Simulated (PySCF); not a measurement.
## Electronic structure of C$_{9}$H$_{17}$NSi in real space

Input file:

```
{"job": {"kind": "uv", "xc": "B3LYP", "basis": "def2-SVPD", "ip": false, "nstates": 10}, "charge": 0, "multiplicity": 1}
Si     0.486822     0.213140     0.070500
C      0.461264     0.238565     1.942555
C      1.566415     0.363826     2.687003
H     -0.503602     0.194537     2.466982
H      2.561093     0.430554     2.231062
H      1.532978     0.409110     3.781804
C      2.247980     0.150634    -0.566812
C      2.883160     1.197989    -1.106126
H      2.790696    -0.801482    -0.482305
H      2.389051     2.170721    -1.215422
H      3.919762     1.137544    -1.458729
C     -0.312331     1.795658    -0.556709
C     -0.549416     2.870306     0.205563
H     -0.615303     1.841520    -1.612759
H     -0.270250     2.891134     1.265965
H     -1.028659     3.776356    -0.184340
N     -0.339508    -1.215376    -0.494265
C     -0.340964    -1.502926    -1.907377
C     -1.371830    -1.878314     0.273818
C     -2.772534    -1.298358     0.107376
H     -0.274571    -2.592424    -2.088215
H     -1.241130    -1.136832    -2.441271
H      0.533405    -1.039628    -2.392279
H     -1.380831    -2.950061    -0.004110
H     -1.090735    -1.851663     1.339190
H     -3.508994    -1.865928     0.697793
H     -2.802832    -0.248199     0.439354
H     -3.099178    -1.323422    -0.943716
```

Command:

```sh
OMP_NUM_THREADS=2 python probes_run.py task.json out
```

Geometry: PBE0-D3(BJ)/def2-SVP.

All numbers below come from B3LYP/def2-SVPD, SCF density, gas phase (PySCF).

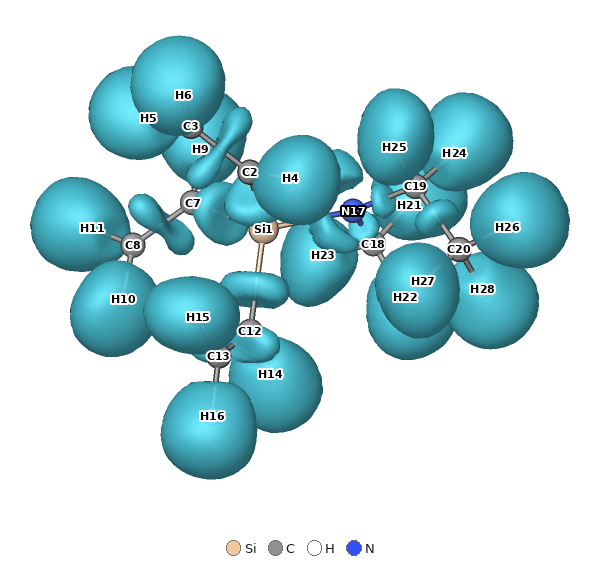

Figure 1. Isosurface of the ELF at 0.85 (cyan), seen from one side. Core shells and regions of very low density are left out.

Where are the electrons localised?

The surface consists of four regions between bonded C–C atoms (shared pairs), two regions between bonded C–N atoms (shared pairs), three regions between bonded C–Si atoms (shared pairs), 17 regions around hydrogen nuclei and one region on N in which the atom's valence shell and bonds are merged. Profiles from the grid: C–C (1.34 Å): the ELF peaks at about 0.95 between the atoms: a multiple bond. C–N (1.44 Å): the ELF peaks at about 0.95 between the atoms; a shared electron pair.

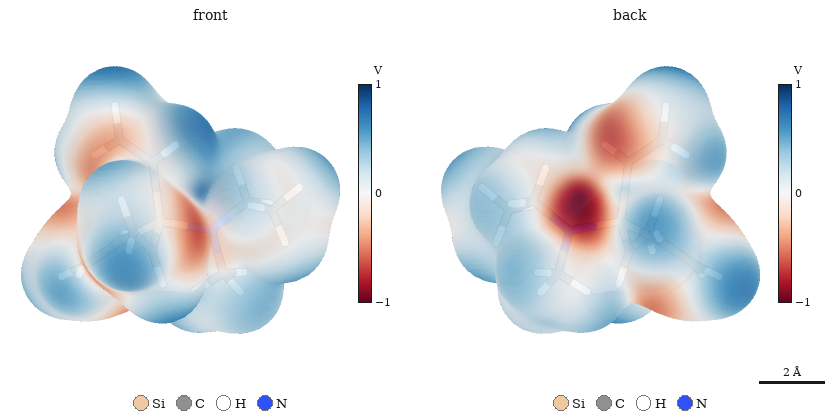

Figure 2. The electrostatic potential painted on the density surface at 0.002 e/bohr³, seen from the front and from behind; the colour scale runs from red (negative) to blue (positive).

Describe the electrostatic potential map.

The most negative region (about −0.9 V) lies over N17, the most positive (about +0.7 V) over H4, H6 and H11.

How polar is the molecule by this calculation?

Its dipole moment is 0.12 D.

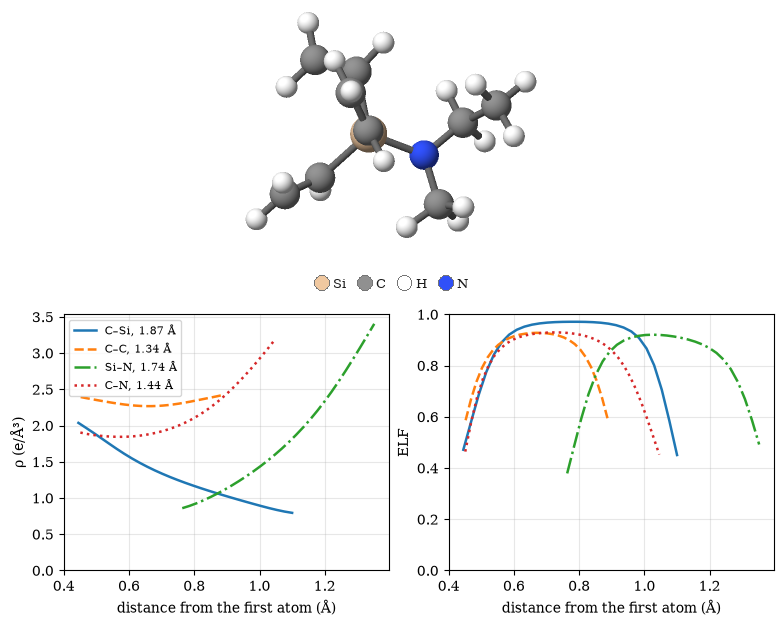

Figure 3. Electron density and electron localisation function along straight lines between neighbouring atoms. The curves leave out the atomic cores. The structure is drawn too.

What kind of bonding do the profiles show?

C–Si (1.87 Å): the density is about 0.98 e/Å³ at the midpoint; the ELF peaks at about 1 between the atoms: a shared electron pair.
C–C (1.34 Å): ρ is about 2.3 e/Å³ halfway; the ELF peaks at about 0.95 between the atoms; a multiple bond.
Si–N (1.74 Å): ρ is about 1.1 e/Å³ halfway; the ELF peaks at about 0.90 between the atoms (a polar covalent bond).
C–N (1.44 Å): the density is about 1.9 e/Å³ at the midpoint; the ELF peaks at about 0.95 between the atoms; localised, covalent bonding.

Cost: the TDDFT B3LYP/def2-SVPD run behind this (28 atoms in its input) took 57 s of wall time on 2 threads of AMD EPYC 9R45, with a peak memory of 2.2 GiB. The host was shared, so the time is rough.
